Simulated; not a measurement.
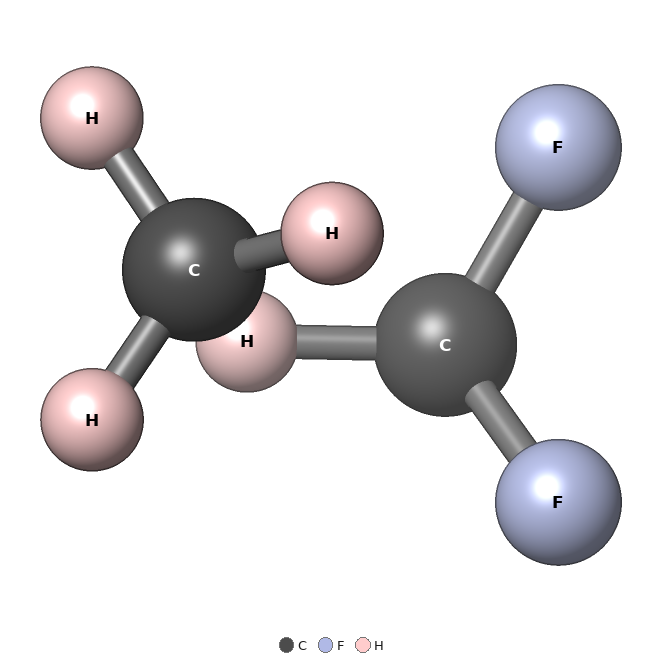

The computed structure is the end point of a PBE0-D4/def2-TZVP saddle-point search. Method: RKS PBE0-D4/def2-TZVPP.

Q: What is the HOMO–LUMO gap?

A: 5.66 eV.

Q: Give the HOMO energy (Kohn–Sham orbital) at this level.

A: −6.40 eV.

The PBE0-D4/def2-TZVPP run behind this (8 atoms in its input) took 1.6 s on 2 threads (processor not recorded). The program was a development build.
